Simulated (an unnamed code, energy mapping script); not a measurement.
# CrSe2 in the CdI2 structure: exchange couplings from total energies, part 2 of 3

How strongly do the moments of CrSe2 in the CdI2 structure couple under PBEsol+U (2.45 eV)? The plan is to run several orders and fit a Heisenberg model.

PBEsol with U = 2.45 eV on Cr d, ortho-atomic projectors; plane waves, U on orthogonalised atomic orbitals unless named otherwise, collinear spin, no spin–orbit coupling.

So far. Step 4 (Order 1: parallel, cell A of 6 atoms): The run ends ferromagnetic.

**5. Order 2: compensated +−, cell A of 6 atoms**

This order reverses 4 of the 6 neighbours at 3.60 Å, 0 of the 2 neighbours at 5.42 Å and 4 of the 6 neighbours at 6.23 Å, counted for an average magnetic atom.

Contents of input.yaml:

```yaml
crystal:
  lattice:
    - [-3.595997966, 0.0, 0.0]
    - [0.0, 0.0, -5.418453602]
    - [0.0, -6.228451182, 0.0]
  atoms:
    - { symbol: Cr, position: [0.5, 0.0, 0.5], spin: 3.0 }
    - { symbol: Cr, position: [0.0, 0.0, 0.0], spin: -3.0 }
    - { symbol: Se, position: [0.500000001, 0.734689805, 0.166666666] }
    - { symbol: Se, position: [0.0, 0.734689805, 0.666666666] }
    - { symbol: Se, position: [0.0, 0.265310195, 0.333333334] }
    - { symbol: Se, position: [0.499999999, 0.265310195, 0.833333334] }
magnetization:
  spin_polarized: true
kpoints:
  mp_grid: { grid: [10, 7, 6] }
hamiltonian:
  xc: pbesol
  hubbard:
    sites:
      - { species: Cr, l: d, u_eff: 2.45 }
      - { site: 0, l: d, u_eff: 2.45, starting_ns: [{ spin: up, occupation_matrix: cr1_major }, { spin: down, occupation_matrix: cr1_minor }] }
      - { site: 1, l: d, u_eff: 2.45, starting_ns: [{ spin: up, occupation_matrix: cr1_minor }, { spin: down, occupation_matrix: cr1_major }] }
    projectors: ortho-atomic
    occupation_matrices:
      cr1_major:
        matrix:
          - [0.958, 0.0, 0.0, 0.0, 0.0]
          - [0.0, 0.703, 0.0, 0.0, -0.167]
          - [0.0, 0.0, 0.703, -0.167, 0.0]
          - [0.0, 0.0, -0.167, 0.845, 0.0]
          - [0.0, -0.167, 0.0, 0.0, 0.845]
      cr1_minor:
        matrix:
          - [0.072, 0.0, 0.0, 0.0, 0.0]
          - [0.0, 0.216, 0.0, 0.0, 0.1]
          - [0.0, 0.0, 0.216, 0.1, 0.0]
          - [0.0, 0.0, 0.1, 0.147, 0.0]
          - [0.0, 0.1, 0.0, 0.0, 0.147]
scf:
  occupations: { method: fermi_dirac, width: 0.03 }
output:
  eigenvalues: true
  write_density: true
  write_potential: true
  elf: true
  volumetric_format: npy
```

Run with:

```sh
> dft run input.yaml --threads 4 --pin off --max-ram 8192MiB --backend cpu --events-out ev --progress --plain --runs-dir out
```

Numbers of over 12 decimals in the logs are rounded to 6 here.

Output:

```text
[...]
Crystal: 6 atoms, lattice volume = 121.360 Å³
Basis set: ecut = 420 eV, 2331 PW (Γ)
Bands: 59, of which v1, the nominal top of the filled ones, is band 46 counted from 1 (45 counted from 0)
Symmetry: 4 space group operations
[...]
k-points: 132 of 420
[...]
Starting moments: Σ|m| = 6 μB on 2 of 6 sites
Starting magnetic order: antiferromagnet; a translation exchanges its spin sublattices: spin-degenerate at every k-point
[...]
the translation (0.5, 0, 0.5) carries every atom to within crystal.symmetry.tolerance of an atom of its element with the starting moment reversed, but both spin channels are solved: the dense FFT box has an odd point count along it
SCF iter   1: F=—  HF=-28394.312715 eV  |F-HF|=—  |Δ(HF+E_count)|=         —  Δρ=2.98e-2 (↑2.98e-2 ↓2.98e-2)  dr2=3.42e0  dr2_m=4.58e-1  M=-0.000 μB ∫|m|=6.718 μB  β_m=1.00  ethr=3.10e-3  ⟨swp⟩=5.4  Hψ=50439  notcnv=0  defer=128
[...]
SCF iter  16: F=-28394.052374 eV  HF=-28394.052374 eV  |F-HF|=2.98e-10  |Δ(HF+E_count)|=   2.24e-8  Δρ=7.48e-7 (↑6.51e-7 ↓7.48e-7)  dr2=1.66e-9  dr2_m=1.91e-10  M=-0.000 μB ∫|m|=7.086 μB  ethr=1.09e-10  ⟨swp⟩=1.0  Hψ=32210  notcnv=0
SCF 1 converged in 16 iterations: F = -28394.052374 eV  dr2 = 1.66e-9
[...]
SCF converged after 16 iterations
Magnetization: -0.0000 μB (46.0000 up, 46.0000 down)
Absolute magnetization: 7.0786 μB (∫|ρ↑−ρ↓|, with the PAW one-centre terms)
[...]
Per-site moments (μB) at R_I (Å): [(2.883170, 1.041676), (-2.883173, 1.041676), (0.067866, 1.041676), (-0.067866, 1.041676), (-0.067866, 1.041676), (0.067866, 1.041676)]
Free energy (F): -28394.052374 eV
[...]
Internal energy: -28394.040854 eV  (E = F + TS)
E sigma→0 (E₀):  -28394.046614 eV
Entropy (-TS):   -0.011520 eV (-1.920 meV/atom)
Fermi energy:    9.810125 eV
[...]
--- Specified on-site occupations, and those of the state reported ---
  electrons in the specified blocks: 9.7040 specified, 9.6827 found
[...]
--- Band table (eV; the first three rows and the last of 264) ---
  k-point 0 ↑: bands = [... 42 lower, 8.6148, 8.9644, 10.5326, 10.5354, 11.3063, 11.7656, 11.9162, 12.3307, ... 9 higher]
  k-point 1 ↑: bands = [... 42 lower, 8.6723, 9.0116, 10.0037, 10.3365, 11.0385, 11.9321, 12.0829, 12.3336, ... 9 higher]
  k-point 2 ↑: bands = [... 42 lower, 8.8868, 9.1812, 9.3786, 9.9383, 10.4524, 12.1513, 12.3353, 12.3754, ... 9 higher]
  k-point 131 ↓: bands = [... 42 lower, 8.4282, 8.7029, 8.7646, 9.0867, 9.3236, 11.9137, 12.1669, 13.0632, ... 9 higher]
Occupation matrices written to <dir>
```

Elapsed: 51 s, on 4 threads of Arm Neoverse V1, shared host; peak memory 1.6 GiB.

Spin moment in the sphere by atom:

```tsv
atom	spin moment in the sphere (μB)
Cr1	2.88
Cr2	-2.88
Se3	0.07
Se4	-0.07
Se5	-0.07
Se6	0.07
```

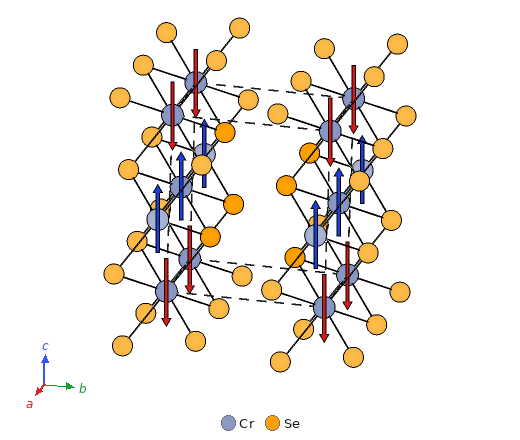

Spin moment in the sphere as arrows, the longest 2.88 μB. Up and down stand for the sign. Arrows give size and sign along the axis of quantisation, drawn up and down the page. The two directions have two colours. Some periodic images of atoms are drawn too.

The run ends antiferromagnetic, 74.35 meV a magnetic atom above the parallel order of its cell (energies taken at zero occupation width, not the printed F).

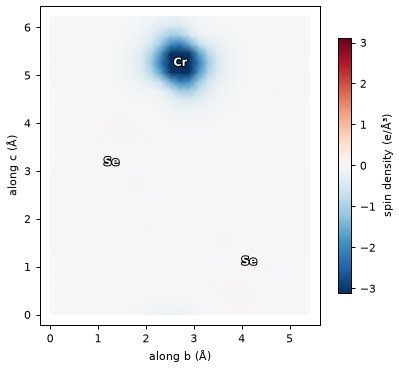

Spin density in the bc plane at fractional x = 0.000, with atoms of Cr and Se within 0.2 Å of it. The map starts off the cell's origin, so that atoms lie inside it.

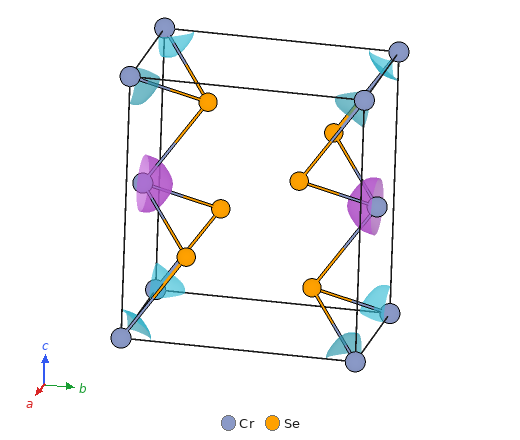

Surfaces of spin density = ±0.79 e/Å³, which hold about 50 % of the integral of its size. The two colours are the two signs.

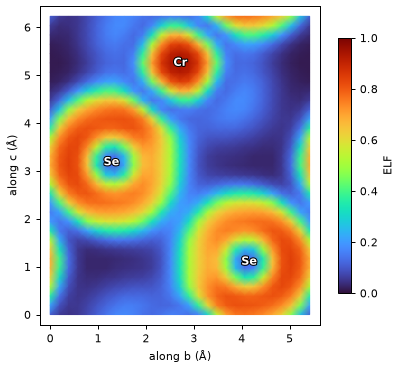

ELF in the bc plane at fractional x = 0.000, with atoms of Cr and Se within 0.2 Å of it. It is the smooth field of the valence electrons, not physical close to the nuclei. The map starts off the cell's origin, so that atoms lie inside it.

**6. Parallel start in cell B (6 atoms)**

A new cell needs its own zero of energy.

This run holds the same structure in another cell (b 5.418 → 3.596 Å, c 6.228 → 10.837 Å, γ 90.0 → 120.0°).

Contents of input.yaml:

```yaml
crystal:
  lattice:
    - [3.595997966, 0.0, 0.0]
    - [-1.797998983, 3.114225591, 0.0]
    - [0.0, 0.0, 10.836907204]
  atoms:
    - { symbol: Cr, position: [0.0, 0.0, 0.0], spin: 3.0 }
    - { symbol: Cr, position: [0.0, 0.0, 0.5], spin: 3.0 }
    - { symbol: Se, position: [0.333333333, 0.666666667, 0.132655098] }
    - { symbol: Se, position: [0.333333333, 0.666666667, 0.632655098] }
    - { symbol: Se, position: [0.666666667, 0.333333333, 0.367344902] }
    - { symbol: Se, position: [0.666666667, 0.333333333, 0.867344902] }
magnetization:
  spin_polarized: true
kpoints:
  mp_grid: { grid: [12, 12, 4] }
hamiltonian:
  xc: pbesol
  hubbard:
    sites:
      - { species: Cr, l: d, u_eff: 2.45 }
      - { site: 0, l: d, u_eff: 2.45, starting_ns: [{ spin: up, occupation_matrix: cr1_major }, { spin: down, occupation_matrix: cr1_minor }] }
      - { site: 1, l: d, u_eff: 2.45, starting_ns: [{ spin: up, occupation_matrix: cr1_major }, { spin: down, occupation_matrix: cr1_minor }] }
    projectors: ortho-atomic
    occupation_matrices:
      cr1_major:
        matrix:
          - [0.958, 0.0, 0.0, 0.0, 0.0]
          - [0.0, 0.703, 0.0, 0.0, -0.167]
          - [0.0, 0.0, 0.703, -0.167, 0.0]
          - [0.0, 0.0, -0.167, 0.845, 0.0]
          - [0.0, -0.167, 0.0, 0.0, 0.845]
      cr1_minor:
        matrix:
          - [0.072, 0.0, 0.0, 0.0, 0.0]
          - [0.0, 0.216, 0.0, 0.0, 0.1]
          - [0.0, 0.0, 0.216, 0.1, 0.0]
          - [0.0, 0.0, 0.1, 0.147, 0.0]
          - [0.0, 0.1, 0.0, 0.0, 0.147]
scf:
  occupations: { method: fermi_dirac, width: 0.03 }
output:
  eigenvalues: true
```

Output:

```text
[...]
Crystal: 6 atoms, lattice volume = 121.360 Å³
Basis set: ecut = 420 eV, 2329 PW (Γ)
Bands: 59, of which v1, the nominal top of the filled ones, is band 46 counted from 1 (45 counted from 0)
Symmetry: 24 space group operations
[...]
k-points: 69 of 576
[...]
Starting moments: Σ|m| = 6 μB on 2 of 6 sites
[...]
k-point 1 ↑: bands = [... 42 lower, 8.0443, 8.3874, 9.6680, 10.2543, 10.2543, 10.5779, 10.5779, 11.0996, ... 9 higher]
  k-point 2 ↑: bands = [... 42 lower, 8.2905, 8.2905, 10.3404, 10.3404, 10.4036, 10.4036, 10.4036, 10.4036, ... 9 higher]
  k-point 68 ↓: bands = [... 42 lower, 8.4286, 8.4286, 13.0893, 13.0893, 13.2504, 13.2504, 13.2504, 13.2504, ... 9 higher]
Occupation matrices written to <dir>
[key lines of the parts left out:]
SCF converged after 15 iterations
Magnetization: 5.0723 μB (48.5362 up, 43.4638 down)
Free energy (F): -28394.197007 eV
Fermi energy:    9.733221 eV
```

Run time: 20 s. Hardware: 4 threads; peak memory 1.1 GiB.

The run ends ferromagnetic. For each magnetic atom its energy differs from the parallel run of the first cell by 1.33 meV, an error that one common reference would have brought in.

**7. Compensated +− start in cell B (6 atoms)**

This order reverses 0 of the 6 neighbours at 3.60 Å, 2 of the 2 neighbours at 5.42 Å and 0 of the 6 neighbours at 6.23 Å, counted for an average magnetic atom.

Changes to input.yaml since step 6:

```diff
@@ -7,3 +7,3 @@
     - { symbol: Cr, position: [0.0, 0.0, 0.0], spin: 3.0 }
-    - { symbol: Cr, position: [0.0, 0.0, 0.5], spin: 3.0 }
+    - { symbol: Cr, position: [0.0, 0.0, 0.5], spin: -3.0 }
     - { symbol: Se, position: [0.333333333, 0.666666667, 0.132655098] }
@@ -22,3 +22,3 @@
       - { site: 0, l: d, u_eff: 2.45, starting_ns: [{ spin: up, occupation_matrix: cr1_major }, { spin: down, occupation_matrix: cr1_minor }] }
-      - { site: 1, l: d, u_eff: 2.45, starting_ns: [{ spin: up, occupation_matrix: cr1_major }, { spin: down, occupation_matrix: cr1_minor }] }
+      - { site: 1, l: d, u_eff: 2.45, starting_ns: [{ spin: up, occupation_matrix: cr1_minor }, { spin: down, occupation_matrix: cr1_major }] }
     projectors: ortho-atomic
```

Output:

```text
[...]
Crystal: 6 atoms, lattice volume = 121.360 Å³
Basis set: ecut = 420 eV, 2329 PW (Γ)
Bands: 59, of which v1, the nominal top of the filled ones, is band 46 counted from 1 (45 counted from 0)
Symmetry: 12 space group operations
[...]
k-points: 69 of 576
[...]
Starting moments: Σ|m| = 6 μB on 2 of 6 sites
[...]
k-point 1 ↑: bands = [... 42 lower, 10.0707, 10.0707, 10.5056, 10.5056, 10.9212, 12.4765, 12.4765, 12.6741, ... 9 higher]
  k-point 2 ↑: bands = [... 42 lower, 10.1370, 10.1370, 10.1695, 10.4268, 10.4268, 12.5413, 12.5413, 12.6418, ... 9 higher]
  k-point 68 ↓: bands = [... 42 lower, 7.9923, 7.9923, 8.1483, 9.2930, 9.2930, 11.6596, 11.6596, 13.1611, ... 9 higher]
Occupation matrices written to <dir>
[key lines of the parts left out:]
SCF converged after 14 iterations
Magnetization: 0.0000 μB (46.0000 up, 46.0000 down)
Free energy (F): -28394.222753 eV
Fermi energy:    9.780655 eV
```

Elapsed: 20 s, on 4 threads; peak memory 1.1 GiB; 77 s of CPU time.

The run ends antiferromagnetic, 13.20 meV a magnetic atom below the parallel order of its cell (energies taken at zero occupation width, not the printed F).

**8. Run 5 (parallel; cell C, 6 atoms)**

The parallel order again, as the reference for this cell.

This run holds the same structure in another cell (b 3.596 → 6.228 Å, c 10.837 → 6.503 Å, α 90.0 → 118.6°, β 90.0 → 106.1°, γ 120.0 → 90.0°).

Contents of input.yaml:

```yaml
crystal:
  lattice:
    - [-3.595997966, 0.0, 0.0]
    - [0.0, 6.228451182, 0.0]
    - [1.797998983, -3.114225591, -5.418453602]
  atoms:
    - { symbol: Cr, position: [0.0, 0.0, 0.0], spin: 3.0 }
    - { symbol: Cr, position: [0.5, 0.5, 0.0], spin: 3.0 }
    - { symbol: Se, position: [0.867344903, 0.200678236, 0.734689805] }
    - { symbol: Se, position: [0.367344903, 0.700678236, 0.734689805] }
    - { symbol: Se, position: [0.132655097, 0.799321764, 0.265310195] }
    - { symbol: Se, position: [0.632655097, 0.299321764, 0.265310195] }
magnetization:
  spin_polarized: true
kpoints:
  mp_grid: { grid: [11, 7, 11] }
hamiltonian:
  xc: pbesol
  hubbard:
    sites:
      - { species: Cr, l: d, u_eff: 2.45 }
      - { site: 0, l: d, u_eff: 2.45, starting_ns: [{ spin: up, occupation_matrix: cr1_major }, { spin: down, occupation_matrix: cr1_minor }] }
      - { site: 1, l: d, u_eff: 2.45, starting_ns: [{ spin: up, occupation_matrix: cr1_major }, { spin: down, occupation_matrix: cr1_minor }] }
    projectors: ortho-atomic
    occupation_matrices:
      cr1_major:
        matrix:
          - [0.958, 0.0, 0.0, 0.0, 0.0]
          - [0.0, 0.703, 0.0, 0.0, -0.167]
          - [0.0, 0.0, 0.703, -0.167, 0.0]
          - [0.0, 0.0, -0.167, 0.845, 0.0]
          - [0.0, -0.167, 0.0, 0.0, 0.845]
      cr1_minor:
        matrix:
          - [0.072, 0.0, 0.0, 0.0, 0.0]
          - [0.0, 0.216, 0.0, 0.0, 0.1]
          - [0.0, 0.0, 0.216, 0.1, 0.0]
          - [0.0, 0.0, 0.1, 0.147, 0.0]
          - [0.0, 0.1, 0.0, 0.0, 0.147]
scf:
  occupations: { method: fermi_dirac, width: 0.03 }
output:
  eigenvalues: true
```

Output:

```text
[...]
Crystal: 6 atoms, lattice volume = 121.360 Å³
Basis set: ecut = 420 eV, 2339 PW (Γ)
Bands: 59, of which v1, the nominal top of the filled ones, is band 46 counted from 1 (45 counted from 0)
Symmetry: 8 space group operations
[...]
k-points: 234 of 847
[...]
Starting moments: Σ|m| = 6 μB on 2 of 6 sites
[...]
k-point 1 ↑: bands = [... 42 lower, 8.3418, 8.3993, 8.6664, 8.9840, 9.3966, 10.6216, 10.6220, 11.2599, ... 9 higher]
  k-point 2 ↑: bands = [... 42 lower, 8.3413, 8.3564, 8.6305, 8.8195, 9.2013, 10.5083, 10.5087, 10.7762, ... 9 higher]
  k-point 233 ↓: bands = [... 42 lower, 8.9348, 9.4063, 12.1377, 12.1607, 13.1458, 13.2754, 13.4280, 13.4765, ... 9 higher]
Occupation matrices written to <dir>
[key lines of the parts left out:]
SCF converged after 15 iterations
Magnetization: 5.0245 μB (48.5122 up, 43.4878 down)
Free energy (F): -28394.196283 eV
Fermi energy:    9.736215 eV
```

Elapsed: 66 s, on 4 threads; peak memory 2.5 GiB.

The run ends ferromagnetic. For each magnetic atom its energy differs from the parallel run of the first cell by 1.81 meV, an error that one common reference would have brought in.

**9. Run 6 (compensated +−; cell C, 6 atoms)**

This order reverses 4 of the 6 neighbours at 3.60 Å, 2 of the 2 neighbours at 5.42 Å and 4 of the 6 neighbours at 6.23 Å, counted for an average magnetic atom.

Changes to input.yaml since step 8:

```diff
@@ -7,3 +7,3 @@
     - { symbol: Cr, position: [0.0, 0.0, 0.0], spin: 3.0 }
-    - { symbol: Cr, position: [0.5, 0.5, 0.0], spin: 3.0 }
+    - { symbol: Cr, position: [0.5, 0.5, 0.0], spin: -3.0 }
     - { symbol: Se, position: [0.867344903, 0.200678236, 0.734689805] }
@@ -22,3 +22,3 @@
       - { site: 0, l: d, u_eff: 2.45, starting_ns: [{ spin: up, occupation_matrix: cr1_major }, { spin: down, occupation_matrix: cr1_minor }] }
-      - { site: 1, l: d, u_eff: 2.45, starting_ns: [{ spin: up, occupation_matrix: cr1_major }, { spin: down, occupation_matrix: cr1_minor }] }
+      - { site: 1, l: d, u_eff: 2.45, starting_ns: [{ spin: up, occupation_matrix: cr1_minor }, { spin: down, occupation_matrix: cr1_major }] }
     projectors: ortho-atomic
```

Output:

```text
[...]
Crystal: 6 atoms, lattice volume = 121.360 Å³
Basis set: ecut = 420 eV, 2339 PW (Γ)
Bands: 59, of which v1, the nominal top of the filled ones, is band 46 counted from 1 (45 counted from 0)
Symmetry: 4 space group operations
[...]
k-points: 234 of 847
[...]
Starting moments: Σ|m| = 6 μB on 2 of 6 sites
[...]
k-point 1 ↑: bands = [... 42 lower, 8.9749, 9.3497, 10.4834, 10.4854, 11.0939, 11.6584, 12.0410, 12.4835, ... 9 higher]
  k-point 2 ↑: bands = [... 42 lower, 8.9715, 9.1753, 10.3735, 10.3749, 10.5661, 11.8023, 12.1048, 12.4483, ... 9 higher]
  k-point 233 ↓: bands = [... 42 lower, 8.5164, 8.5588, 8.8955, 9.3381, 9.5274, 11.5563, 11.9345, 12.9292, ... 9 higher]
Occupation matrices written to <dir>
[key lines of the parts left out:]
SCF converged after 16 iterations
Magnetization: -0.0000 μB (46.0000 up, 46.0000 down)
Free energy (F): -28394.026493 eV
Fermi energy:    9.782944 eV
```

The job ended after 75 s (4 threads; peak memory 2.5 GiB; 4.9 min of CPU time).

The run ends antiferromagnetic, 85.17 meV a magnetic atom above the parallel order of its cell (energies taken at zero occupation width, not the printed F).

**10. Parallel start in cell D (9 atoms)**

A new cell needs its own zero of energy.

Contents of input.yaml:

```yaml
crystal:
  lattice:
    - [0.0, 0.0, -5.418453602]
    - [0.0, 6.228451182, 0.0]
    - [5.393996949, -3.114225591, 0.0]
  atoms:
    - { symbol: Cr, position: [0.0, 0.0, 0.0], spin: 3.0 }
    - { symbol: Cr, position: [0.0, 0.333333333, 0.666666667], spin: 3.0 }
    - { symbol: Cr, position: [0.0, 0.666666667, 0.333333333], spin: 3.0 }
    - { symbol: Se, position: [0.734689805, 0.333333333, 0.0] }
    - { symbol: Se, position: [0.734689805, 0.666666667, 0.666666666] }
    - { symbol: Se, position: [0.734689805, 0.0, 0.333333333] }
    - { symbol: Se, position: [0.265310195, 0.333333333, 0.333333334] }
    - { symbol: Se, position: [0.265310195, 0.666666667, 0.0] }
    - { symbol: Se, position: [0.265310195, 0.0, 0.666666667] }
magnetization:
  spin_polarized: true
kpoints:
  mp_grid: { grid: [7, 7, 7] }
hamiltonian:
  xc: pbesol
  hubbard:
    sites:
      - { species: Cr, l: d, u_eff: 2.45 }
      - { site: 0, l: d, u_eff: 2.45, starting_ns: [{ spin: up, occupation_matrix: cr1_major }, { spin: down, occupation_matrix: cr1_minor }] }
      - { site: 1, l: d, u_eff: 2.45, starting_ns: [{ spin: up, occupation_matrix: cr1_major }, { spin: down, occupation_matrix: cr1_minor }] }
      - { site: 2, l: d, u_eff: 2.45, starting_ns: [{ spin: up, occupation_matrix: cr1_major }, { spin: down, occupation_matrix: cr1_minor }] }
    projectors: ortho-atomic
    occupation_matrices:
      cr1_major:
        matrix:
          - [0.958, 0.0, 0.0, 0.0, 0.0]
          - [0.0, 0.703, 0.0, 0.0, -0.167]
          - [0.0, 0.0, 0.703, -0.167, 0.0]
          - [0.0, 0.0, -0.167, 0.845, 0.0]
          - [0.0, -0.167, 0.0, 0.0, 0.845]
      cr1_minor:
        matrix:
          - [0.072, 0.0, 0.0, 0.0, 0.0]
          - [0.0, 0.216, 0.0, 0.0, 0.1]
          - [0.0, 0.0, 0.216, 0.1, 0.0]
          - [0.0, 0.0, 0.1, 0.147, 0.0]
          - [0.0, 0.1, 0.0, 0.0, 0.147]
scf:
  occupations: { method: fermi_dirac, width: 0.03 }
output:
  eigenvalues: true
```

Output:

```text
[...]
Crystal: 9 atoms, lattice volume = 182.040 Å³
Basis set: ecut = 420 eV, 3535 PW (Γ)
Bands: 89, of which v1, the nominal top of the filled ones, is band 69 counted from 1 (68 counted from 0)
Symmetry: 36 space group operations
[...]
k-points: 44 of 343
[...]
Starting moments: Σ|m| = 9 μB on 3 of 9 sites
[...]
k-point 0 ↑: bands = [... 65 lower, 8.1256, 8.1256, 8.4103, 9.4159, 9.4159, 9.4159, 9.4159, 10.6670, ... 16 higher]
  k-point 1 ↑: bands = [... 65 lower, 8.2256, 8.2596, 8.3665, 8.9627, 9.0304, 9.6222, 9.7859, 10.2192, ... 16 higher]
  k-point 2 ↑: bands = [... 65 lower, 8.2258, 8.3703, 8.4714, 8.5571, 8.6429, 9.4715, 9.4998, 9.7539, ... 16 higher]
  k-point 43 ↓: bands = [... 65 lower, 8.9778, 12.2780, 12.2780, 12.3102, 13.2050, 13.3065, 13.3065, 13.3859, ... 16 higher]
Occupation matrices written to <dir>
[key lines of the parts left out:]
SCF converged after 15 iterations
Magnetization: 7.5718 μB (72.7859 up, 65.2141 down)
Free energy (F): -42591.299735 eV
Fermi energy:    9.733173 eV
```

The job ended after 33 s (4 threads; peak memory 1.5 GiB).

The run ends ferromagnetic. For each magnetic atom its energy differs from the parallel run of the first cell by -0.45 meV, an error that one common reference would have brought in.

[end of part 2 of 3]

[Logs and program files are shortened in this print: banners, set-up blocks, solver, clock and traceback lines can be left out without a mark of their own.]

[Logs are printed without paths, hosts, clocks, repeated set-up lines and the standing remarks that a program may print on its own settings, such as how far it seeks lower states.]

[Hosts, paths, dates, database ids (printed as entryN), source tags and the programs' standing remarks are cut or masked in the printed files.]

[Where a cell is said to come from a database of computed structures, the database is the Materials Project.]
